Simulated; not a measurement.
Molecular dynamics of Si2H6O (part 1 of 4)

- system: Si2H6O
- method: RKS B3LYP-D4/def2-SVP

It belongs to a series of runs on one base structure; here: dynamics from the highest image of the converged band. Figures and captions count atoms from 1; the log counts them from 0 in places.

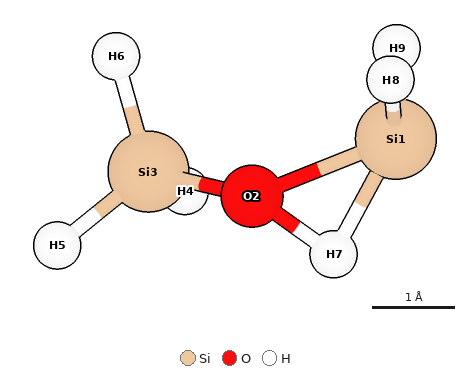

Fig. 1: The starting structure (ball-and-stick view, seen at a tilt; atoms are numbered from 1 in the order of the input). Bond lengths as drawn: H–O 1.24 Å, H–Si 1.49 to 1.66 Å and O–Si 1.70 to 1.92 Å.

## Input file
```yaml
crystal:
  periodic: [false, false, false]
  atoms:
    - { symbol: Si, position_ang: [0.247471, 0.075726, -0.527723] }
    - { symbol: O, position_ang: [0.588771, -0.019116, 1.360216] }
    - { symbol: Si, position_ang: [-0.320023, -0.54152, 2.694306] }
    - { symbol: H, position_ang: [-0.724345, -1.9633, 2.504941] }
    - { symbol: H, position_ang: [0.514751, -0.413445, 3.918096] }
    - { symbol: H, position_ang: [-1.529376, 0.322675, 2.781921] }
    - { symbol: H, position_ang: [1.250814, -0.687797, 0.5456] }
    - { symbol: H, position_ang: [0.221845, 1.556591, -0.791166] }
    - { symbol: H, position_ang: [-1.208304, -0.310513, -0.609894] }
basis:
  gaussian: { orbitals: def2-SVP }
hamiltonian:
  xc: b3lyp
  dispersion: d4
md:
  timestep: 0.5
  n_steps: 200
  ensemble: nve
  temperature: 300.0
  initial_velocities: maxwell_boltzmann
  seed: 11619
```

Run on 1 thread of AMD EPYC (Zen 5), 32 GiB of memory available, shared host.

Run as:
```bash
dft run input.yaml --threads 1 --pin off --max-ram 2048MiB --backend cpu --events-out ev --progress --plain --runs-dir out
```

## Log
```
Engine: dft, x86_64-unknown-linux-gnu
Functional definition: B3LYP
  parameter a0 = 0.2
  parameter ax = 0.72
  parameter ac = 0.81
  exchange = (1 - a0 - ax)*slater_x + ax*b88_x + a0*exact_x
  correlation = (1 - ac)*vwn_rpa_c + ac*lyp_c
818 factors; integrals over basis functions are off by at most 3.0e-4 eV
mean field evaluation 1: about -17888.9247 eV, gradient 4.7e1 eV
mean field evaluation 2: about -17870.3757 eV, gradient 1.1e2 eV
mean field evaluation 4: about -17892.8829 eV, gradient 3.5e0 eV
mean field evaluation 8: about -17892.9267 eV, gradient 1.9e-2 eV
mean field -17892.92670645 eV, -657.5529282006 hartree, gradient 3.3e-5 eV, S^2 0.000000; 0 other end points of the search recorded, 0 dependent functions left out
the calculation of the forces begins
reference -17892.92697129 eV, -657.5529379335 hartree; 21, 21 occupied and 59, 59 virtual orbitals, 818 factors
md step     0: t =     0.00 fs  T =   300.0 K  F+E_penalty+E_count = -17893.19208368 eV  E_kin = 0.271446 eV  conserved = -17892.92063768 eV  (23 SCF iters)
these checks for a lower state are left out or cut short: starts, cluster_reference, orbital_swaps, neighbouring_geometries, increment
818 factors; integrals over basis functions are off by at most 3.0e-4 eV
mean field evaluation 16: about -17892.9239 eV, gradient 1.6e-3 eV
mean field -17892.92212593 eV, -657.5527598698 hartree, gradient 2.1e-5 eV, S^2 0.000000; 0 other end points of the search recorded, 0 dependent functions left out
the calculation of the forces begins
reference -17892.92239051 eV, -657.5527695929 hartree; 21, 21 occupied and 59, 59 virtual orbitals, 818 factors
md step     1: t =     0.50 fs  T =   295.3 K  F+E_penalty+E_count = -17893.18779856 eV  E_kin = 0.267212 eV  conserved = -17892.92058670 eV  (23 SCF iters, 3 dispersion substeps)
[... from here on the SCF iterations and repeated set-up lines of each step are left out, up to the last step ...]
md step     2: t =     1.00 fs  T =   282.2 K  F+E_penalty+E_count = -17893.17581928 eV  E_kin = 0.255357 eV  conserved = -17892.92046277 eV  (24 SCF iters, 3 dispersion substeps)
md step     3: t =     1.50 fs  T =   262.8 K  F+E_penalty+E_count = -17893.15808446 eV  E_kin = 0.237800 eV  conserved = -17892.92028488 eV  (24 SCF iters, 3 dispersion substeps)
md step     4: t =     2.00 fs  T =   240.2 K  F+E_penalty+E_count = -17893.13738829 eV  E_kin = 0.217307 eV  conserved = -17892.92008143 eV  (24 SCF iters, 3 dispersion substeps)
md step     5: t =     2.50 fs  T =   217.8 K  F+E_penalty+E_count = -17893.11692916 eV  E_kin = 0.197043 eV  conserved = -17892.91988576 eV  (24 SCF iters, 3 dispersion substeps)
md step     6: t =     3.00 fs  T =   199.0 K  F+E_penalty+E_count = -17893.09978860 eV  E_kin = 0.180059 eV  conserved = -17892.91972957 eV  (24 SCF iters, 3 dispersion substeps)
md step     7: t =     3.50 fs  T =   186.6 K  F+E_penalty+E_count = -17893.08843262 eV  E_kin = 0.168796 eV  conserved = -17892.91963664 eV  (24 SCF iters, 3 dispersion substeps)
md step     8: t =     4.00 fs  T =   182.1 K  F+E_penalty+E_count = -17893.08434078 eV  E_kin = 0.164724 eV  conserved = -17892.91961653 eV  (23 SCF iters, 3 dispersion substeps)
md step     9: t =     4.50 fs  T =   185.9 K  F+E_penalty+E_count = -17893.08785392 eV  E_kin = 0.168191 eV  conserved = -17892.91966293 eV  (23 SCF iters, 3 dispersion substeps)
md step    10: t =     5.00 fs  T =   197.3 K  F+E_penalty+E_count = -17893.09826991 eV  E_kin = 0.178513 eV  conserved = -17892.91975668 eV  (23 SCF iters, 3 dispersion substeps)
md step    11: t =     5.50 fs  T =   214.7 K  F+E_penalty+E_count = -17893.11414381 eV  E_kin = 0.194272 eV  conserved = -17892.91987206 eV  (23 SCF iters, 3 dispersion substeps)
md step    12: t =     6.00 fs  T =   236.2 K  F+E_penalty+E_count = -17893.13369425 eV  E_kin = 0.213711 eV  conserved = -17892.91998351 eV  (23 SCF iters, 3 dispersion substeps)
md step    13: t =     6.50 fs  T =   259.9 K  F+E_penalty+E_count = -17893.15520630 eV  E_kin = 0.235134 eV  conserved = -17892.92007267 eV  (23 SCF iters, 3 dispersion substeps)
md step    14: t =     7.00 fs  T =   284.3 K  F+E_penalty+E_count = -17893.17733917 eV  E_kin = 0.257208 eV  conserved = -17892.92013116 eV  (23 SCF iters, 3 dispersion substeps)
md step    15: t =     7.50 fs  T =   308.5 K  F+E_penalty+E_count = -17893.19928841 eV  E_kin = 0.279127 eV  conserved = -17892.92016141 eV  (23 SCF iters, 3 dispersion substeps)
md step    16: t =     8.00 fs  T =   332.2 K  F+E_penalty+E_count = -17893.22077927 eV  E_kin = 0.300601 eV  conserved = -17892.92017857 eV  (23 SCF iters, 3 dispersion substeps)
md step    17: t =     8.50 fs  T =   355.5 K  F+E_penalty+E_count = -17893.24187082 eV  E_kin = 0.321662 eV  conserved = -17892.92020843 eV  (24 SCF iters, 3 dispersion substeps)
md step    18: t =     9.00 fs  T =   378.3 K  F+E_penalty+E_count = -17893.26258610 eV  E_kin = 0.342302 eV  conserved = -17892.92028362 eV  (24 SCF iters, 3 dispersion substeps)
md step    19: t =     9.50 fs  T =   400.1 K  F+E_penalty+E_count = -17893.28246986 eV  E_kin = 0.362050 eV  conserved = -17892.92042018 eV  (24 SCF iters, 3 dispersion substeps)
md step    20: t =    10.00 fs  T =   419.8 K  F+E_penalty+E_count = -17893.30041957 eV  E_kin = 0.379844 eV  conserved = -17892.92057564 eV  (24 SCF iters, 3 dispersion substeps)
md step    21: t =    10.50 fs  T =   436.3 K  F+E_penalty+E_count = -17893.31537791 eV  E_kin = 0.394762 eV  conserved = -17892.92061585 eV  (24 SCF iters, 3 dispersion substeps)
md step    22: t =    11.00 fs  T =   450.8 K  F+E_penalty+E_count = -17893.32826115 eV  E_kin = 0.407900 eV  conserved = -17892.92036127 eV  (24 SCF iters, 3 dispersion substeps)
md step    23: t =    11.50 fs  T =   469.1 K  F+E_penalty+E_count = -17893.34422438 eV  E_kin = 0.424432 eV  conserved = -17892.91979239 eV  (23 SCF iters, 3 dispersion substeps)
md step    24: t =    12.00 fs  T =   500.8 K  F+E_penalty+E_count = -17893.37237054 eV  E_kin = 0.453100 eV  conserved = -17892.91927029 eV  (23 SCF iters, 3 dispersion substeps)
md step    25: t =    12.50 fs  T =   553.6 K  F+E_penalty+E_count = -17893.42025821 eV  E_kin = 0.500878 eV  conserved = -17892.91938036 eV  (22 SCF iters, 3 dispersion substeps)
md step    26: t =    13.00 fs  T =   625.0 K  F+E_penalty+E_count = -17893.48584308 eV  E_kin = 0.565510 eV  conserved = -17892.92033294 eV  (22 SCF iters, 3 dispersion substeps)
md step    27: t =    13.50 fs  T =   699.9 K  F+E_penalty+E_count = -17893.55495570 eV  E_kin = 0.633319 eV  conserved = -17892.92163632 eV  (23 SCF iters, 3 dispersion substeps)
md step    28: t =    14.00 fs  T =   758.0 K  F+E_penalty+E_count = -17893.60843633 eV  E_kin = 0.685890 eV  conserved = -17892.92254657 eV  (23 SCF iters, 3 dispersion substeps)
md step    29: t =    14.50 fs  T =   784.8 K  F+E_penalty+E_count = -17893.63282797 eV  E_kin = 0.710133 eV  conserved = -17892.92269449 eV  (22 SCF iters, 3 dispersion substeps)
md step    30: t =    15.00 fs  T =   777.8 K  F+E_penalty+E_count = -17893.62600683 eV  E_kin = 0.703814 eV  conserved = -17892.92219280 eV  (24 SCF iters, 3 dispersion substeps)
md step    31: t =    15.50 fs  T =   745.4 K  F+E_penalty+E_count = -17893.59582340 eV  E_kin = 0.674456 eV  conserved = -17892.92136705 eV  (24 SCF iters, 3 dispersion substeps)
md step    32: t =    16.00 fs  T =   701.6 K  F+E_penalty+E_count = -17893.55532510 eV  E_kin = 0.634810 eV  conserved = -17892.92051475 eV  (24 SCF iters, 3 dispersion substeps)
md step    33: t =    16.50 fs  T =   661.2 K  F+E_penalty+E_count = -17893.51813427 eV  E_kin = 0.598308 eV  conserved = -17892.91982670 eV  (24 SCF iters, 3 dispersion substeps)
md step    34: t =    17.00 fs  T =   636.5 K  F+E_penalty+E_count = -17893.49530654 eV  E_kin = 0.575895 eV  conserved = -17892.91941178 eV  (24 SCF iters, 3 dispersion substeps)
md step    35: t =    17.50 fs  T =   634.6 K  F+E_penalty+E_count = -17893.49348717 eV  E_kin = 0.574158 eV  conserved = -17892.91932956 eV  (23 SCF iters, 3 dispersion substeps)
md step    36: t =    18.00 fs  T =   656.8 K  F+E_penalty+E_count = -17893.51390754 eV  E_kin = 0.594304 eV  conserved = -17892.91960308 eV  (23 SCF iters, 3 dispersion substeps)
md step    37: t =    18.50 fs  T =   698.3 K  F+E_penalty+E_count = -17893.55205313 eV  E_kin = 0.631851 eV  conserved = -17892.92020212 eV  (23 SCF iters, 3 dispersion substeps)
md step    38: t =    19.00 fs  T =   748.5 K  F+E_penalty+E_count = -17893.59829033 eV  E_kin = 0.677297 eV  conserved = -17892.92099290 eV  (23 SCF iters, 3 dispersion substeps)
md step    39: t =    19.50 fs  T =   794.1 K  F+E_penalty+E_count = -17893.64016404 eV  E_kin = 0.718479 eV  conserved = -17892.92168500 eV  (23 SCF iters, 3 dispersion substeps)
md step    40: t =    20.00 fs  T =   823.6 K  F+E_penalty+E_count = -17893.66704045 eV  E_kin = 0.745184 eV  conserved = -17892.92185660 eV  (23 SCF iters, 3 dispersion substeps)
md step    41: t =    20.50 fs  T =   834.7 K  F+E_penalty+E_count = -17893.67641299 eV  E_kin = 0.755209 eV  conserved = -17892.92120387 eV  (22 SCF iters, 3 dispersion substeps)
md step    42: t =    21.00 fs  T =   837.7 K  F+E_penalty+E_count = -17893.67794543 eV  E_kin = 0.757952 eV  conserved = -17892.91999361 eV  (22 SCF iters, 3 dispersion substeps)
md step    43: t =    21.50 fs  T =   850.8 K  F+E_penalty+E_count = -17893.68903051 eV  E_kin = 0.769853 eV  conserved = -17892.91917739 eV  (23 SCF iters, 3 dispersion substeps)
md step    44: t =    22.00 fs  T =   885.8 K  F+E_penalty+E_count = -17893.72107863 eV  E_kin = 0.801486 eV  conserved = -17892.91959301 eV  (23 SCF iters, 3 dispersion substeps)
md step    45: t =    22.50 fs  T =   936.1 K  F+E_penalty+E_count = -17893.76797938 eV  E_kin = 0.846992 eV  conserved = -17892.92098699 eV  (24 SCF iters, 3 dispersion substeps)
md step    46: t =    23.00 fs  T =   980.8 K  F+E_penalty+E_count = -17893.80971416 eV  E_kin = 0.887432 eV  conserved = -17892.92228260 eV  (23 SCF iters, 3 dispersion substeps)
md step    47: t =    23.50 fs  T =  1000.0 K  F+E_penalty+E_count = -17893.82750268 eV  E_kin = 0.904804 eV  conserved = -17892.92269899 eV  (24 SCF iters, 3 dispersion substeps)
md step    48: t =    24.00 fs  T =   987.1 K  F+E_penalty+E_count = -17893.81535071 eV  E_kin = 0.893125 eV  conserved = -17892.92222580 eV  (24 SCF iters, 3 dispersion substeps)
md step    49: t =    24.50 fs  T =   949.9 K  F+E_penalty+E_count = -17893.78074145 eV  E_kin = 0.859453 eV  conserved = -17892.92128878 eV  (23 SCF iters, 3 dispersion substeps)
md step    50: t =    25.00 fs  T =   904.3 K  F+E_penalty+E_count = -17893.73855029 eV  E_kin = 0.818228 eV  conserved = -17892.92032239 eV  (22 SCF iters, 3 dispersion substeps)
md step    51: t =    25.50 fs  T =   867.3 K  F+E_penalty+E_count = -17893.70434603 eV  E_kin = 0.784743 eV  conserved = -17892.91960329 eV  (23 SCF iters, 3 dispersion substeps)
md step    52: t =    26.00 fs  T =   851.7 K  F+E_penalty+E_count = -17893.68987126 eV  E_kin = 0.770610 eV  conserved = -17892.91926147 eV  (23 SCF iters, 3 dispersion substeps)
md step    53: t =    26.50 fs  T =   863.6 K  F+E_penalty+E_count = -17893.70077810 eV  E_kin = 0.781441 eV  conserved = -17892.91933695 eV  (23 SCF iters, 3 dispersion substeps)
md step    54: t =    27.00 fs  T =   901.9 K  F+E_penalty+E_count = -17893.73587320 eV  E_kin = 0.816057 eV  conserved = -17892.91981573 eV  (22 SCF iters, 3 dispersion substeps)
md step    55: t =    27.50 fs  T =   957.9 K  F+E_penalty+E_count = -17893.78732406 eV  E_kin = 0.866690 eV  conserved = -17892.92063367 eV  (23 SCF iters, 3 dispersion substeps)
md step    56: t =    28.00 fs  T =  1016.9 K  F+E_penalty+E_count = -17893.84177191 eV  E_kin = 0.920130 eV  conserved = -17892.92164220 eV  (23 SCF iters, 3 dispersion substeps)
md step    57: t =    28.50 fs  T =  1061.3 K  F+E_penalty+E_count = -17893.88286770 eV  E_kin = 0.960323 eV  conserved = -17892.92254463 eV  (22 SCF iters, 3 dispersion substeps)
md step    58: t =    29.00 fs  T =  1075.6 K  F+E_penalty+E_count = -17893.89606468 eV  E_kin = 0.973180 eV  conserved = -17892.92288490 eV  (22 SCF iters, 3 dispersion substeps)
md step    59: t =    29.50 fs  T =  1053.6 K  F+E_penalty+E_count = -17893.87556430 eV  E_kin = 0.953314 eV  conserved = -17892.92225024 eV  (22 SCF iters, 3 dispersion substeps)
md step    60: t =    30.00 fs  T =  1005.0 K  F+E_penalty+E_count = -17893.83009402 eV  E_kin = 0.909331 eV  conserved = -17892.92076320 eV  (22 SCF iters, 3 dispersion substeps)
md step    61: t =    30.50 fs  T =   951.8 K  F+E_penalty+E_count = -17893.78061664 eV  E_kin = 0.861243 eV  conserved = -17892.91937406 eV  (22 SCF iters, 3 dispersion substeps)
md step    62: t =    31.00 fs  T =   914.6 K  F+E_penalty+E_count = -17893.74668472 eV  E_kin = 0.827522 eV  conserved = -17892.91916242 eV  (21 SCF iters, 3 dispersion substeps)
md step    63: t =    31.50 fs  T =   896.7 K  F+E_penalty+E_count = -17893.73153795 eV  E_kin = 0.811392 eV  conserved = -17892.92014623 eV  (23 SCF iters, 3 dispersion substeps)
md step    64: t =    32.00 fs  T =   884.7 K  F+E_penalty+E_count = -17893.72177822 eV  E_kin = 0.800483 eV  conserved = -17892.92129494 eV  (23 SCF iters, 3 dispersion substeps)
md step    65: t =    32.50 fs  T =   861.8 K  F+E_penalty+E_count = -17893.70146992 eV  E_kin = 0.779746 eV  conserved = -17892.92172356 eV  (22 SCF iters, 3 dispersion substeps)
md step    66: t =    33.00 fs  T =   821.7 K  F+E_penalty+E_count = -17893.66485278 eV  E_kin = 0.743500 eV  conserved = -17892.92135269 eV  (23 SCF iters, 3 dispersion substeps)
md step    67: t =    33.50 fs  T =   770.8 K  F+E_penalty+E_count = -17893.61801878 eV  E_kin = 0.697425 eV  conserved = -17892.92059347 eV  (23 SCF iters, 3 dispersion substeps)
md step    68: t =    34.00 fs  T =   722.0 K  F+E_penalty+E_count = -17893.57313137 eV  E_kin = 0.653265 eV  conserved = -17892.91986617 eV  (23 SCF iters, 3 dispersion substeps)
md step    69: t =    34.50 fs  T =   688.1 K  F+E_penalty+E_count = -17893.54203279 eV  E_kin = 0.622628 eV  conserved = -17892.91940522 eV  (23 SCF iters, 3 dispersion substeps)
md step    70: t =    35.00 fs  T =   677.6 K  F+E_penalty+E_count = -17893.53239078 eV  E_kin = 0.613101 eV  conserved = -17892.91928986 eV  (23 SCF iters, 3 dispersion substeps)
md step    71: t =    35.50 fs  T =   692.6 K  F+E_penalty+E_count = -17893.54622283 eV  E_kin = 0.626699 eV  conserved = -17892.91952410 eV  (23 SCF iters, 3 dispersion substeps)
md step    72: t =    36.00 fs  T =   729.0 K  F+E_penalty+E_count = -17893.57972269 eV  E_kin = 0.659643 eV  conserved = -17892.92008017 eV  (23 SCF iters, 3 dispersion substeps)
md step    73: t =    36.50 fs  T =   776.8 K  F+E_penalty+E_count = -17893.62375737 eV  E_kin = 0.702875 eV  conserved = -17892.92088239 eV  (23 SCF iters, 3 dispersion substeps)
md step    74: t =    37.00 fs  T =   821.7 K  F+E_penalty+E_count = -17893.66524562 eV  E_kin = 0.743499 eV  conserved = -17892.92174698 eV  (22 SCF iters, 3 dispersion substeps)
md step    75: t =    37.50 fs  T =   848.8 K  F+E_penalty+E_count = -17893.69029680 eV  E_kin = 0.767982 eV  conserved = -17892.92231501 eV  (22 SCF iters, 3 dispersion substeps)
md step    76: t =    38.00 fs  T =   848.5 K  F+E_penalty+E_count = -17893.68986204 eV  E_kin = 0.767740 eV  conserved = -17892.92212238 eV  (23 SCF iters, 3 dispersion substeps)
md step    77: t =    38.50 fs  T =   824.0 K  F+E_penalty+E_count = -17893.66650955 eV  E_kin = 0.745541 eV  conserved = -17892.92096814 eV  (23 SCF iters, 3 dispersion substeps)
md step    78: t =    39.00 fs  T =   792.9 K  F+E_penalty+E_count = -17893.63685130 eV  E_kin = 0.717445 eV  conserved = -17892.91940676 eV  (23 SCF iters, 3 dispersion substeps)
md step    79: t =    39.50 fs  T =   778.6 K  F+E_penalty+E_count = -17893.62312582 eV  E_kin = 0.704515 eV  conserved = -17892.91861044 eV  (22 SCF iters, 3 dispersion substeps)
md step    80: t =    40.00 fs  T =   793.0 K  F+E_penalty+E_count = -17893.63673274 eV  E_kin = 0.717492 eV  conserved = -17892.91924052 eV  (22 SCF iters, 3 dispersion substeps)
md step    81: t =    40.50 fs  T =   827.2 K  F+E_penalty+E_count = -17893.66916509 eV  E_kin = 0.748484 eV  conserved = -17892.92068085 eV  (24 SCF iters, 3 dispersion substeps)
md step    82: t =    41.00 fs  T =   860.4 K  F+E_penalty+E_count = -17893.70034510 eV  E_kin = 0.778538 eV  conserved = -17892.92180683 eV  (23 SCF iters, 3 dispersion substeps)
md step    83: t =    41.50 fs  T =   875.6 K  F+E_penalty+E_count = -17893.71433574 eV  E_kin = 0.792246 eV  conserved = -17892.92208941 eV  (23 SCF iters, 3 dispersion substeps)
md step    84: t =    42.00 fs  T =   868.3 K  F+E_penalty+E_count = -17893.70733121 eV  E_kin = 0.785614 eV  conserved = -17892.92171730 eV  (23 SCF iters, 3 dispersion substeps)
md step    85: t =    42.50 fs  T =   844.7 K  F+E_penalty+E_count = -17893.68541992 eV  E_kin = 0.764313 eV  conserved = -17892.92110695 eV  (23 SCF iters, 3 dispersion substeps)
md step    86: t =    43.00 fs  T =   815.6 K  F+E_penalty+E_count = -17893.65853140 eV  E_kin = 0.737971 eV  conserved = -17892.92056030 eV  (23 SCF iters, 3 dispersion substeps)
md step    87: t =    43.50 fs  T =   790.7 K  F+E_penalty+E_count = -17893.63569745 eV  E_kin = 0.715485 eV  conserved = -17892.92021238 eV  (23 SCF iters, 3 dispersion substeps)
md step    88: t =    44.00 fs  T =   776.6 K  F+E_penalty+E_count = -17893.62275093 eV  E_kin = 0.702653 eV  conserved = -17892.92009805 eV  (23 SCF iters, 3 dispersion substeps)
md step    89: t =    44.50 fs  T =   775.2 K  F+E_penalty+E_count = -17893.62161136 eV  E_kin = 0.701390 eV  conserved = -17892.92022107 eV  (23 SCF iters, 3 dispersion substeps)
md step    90: t =    45.00 fs  T =   784.2 K  F+E_penalty+E_count = -17893.63017667 eV  E_kin = 0.709597 eV  conserved = -17892.92057971 eV  (22 SCF iters, 3 dispersion substeps)
md step    91: t =    45.50 fs  T =   797.2 K  F+E_penalty+E_count = -17893.64243098 eV  E_kin = 0.721285 eV  conserved = -17892.92114599 eV  (22 SCF iters, 3 dispersion substeps)
md step    92: t =    46.00 fs  T =   803.8 K  F+E_penalty+E_count = -17893.64906632 eV  E_kin = 0.727257 eV  conserved = -17892.92180945 eV  (22 SCF iters, 3 dispersion substeps)
md step    93: t =    46.50 fs  T =   792.6 K  F+E_penalty+E_count = -17893.63946975 eV  E_kin = 0.717160 eV  conserved = -17892.92230998 eV  (23 SCF iters, 3 dispersion substeps)
md step    94: t =    47.00 fs  T =   755.6 K  F+E_penalty+E_count = -17893.60596025 eV  E_kin = 0.683709 eV  conserved = -17892.92225137 eV  (23 SCF iters, 3 dispersion substeps)
md step    95: t =    47.50 fs  T =   694.5 K  F+E_penalty+E_count = -17893.54975210 eV  E_kin = 0.628405 eV  conserved = -17892.92134744 eV  (23 SCF iters, 3 dispersion substeps)
md step    96: t =    48.00 fs  T =   624.3 K  F+E_penalty+E_count = -17893.48475385 eV  E_kin = 0.564882 eV  conserved = -17892.91987217 eV  (23 SCF iters, 3 dispersion substeps)
md step    97: t =    48.50 fs  T =   568.2 K  F+E_penalty+E_count = -17893.43293782 eV  E_kin = 0.514158 eV  conserved = -17892.91877948 eV  (23 SCF iters, 3 dispersion substeps)
md step    98: t =    49.00 fs  T =   543.1 K  F+E_penalty+E_count = -17893.41035544 eV  E_kin = 0.491428 eV  conserved = -17892.91892786 eV  (23 SCF iters, 3 dispersion substeps)
```

Cost: the B3LYP-D4/def2-SVP dynamics run behind this (9 atoms in its input) took 3.8 min of wall time on one thread of AMD EPYC 9R45 (Zen 5). The machine was shared with other jobs. The program was a development build.
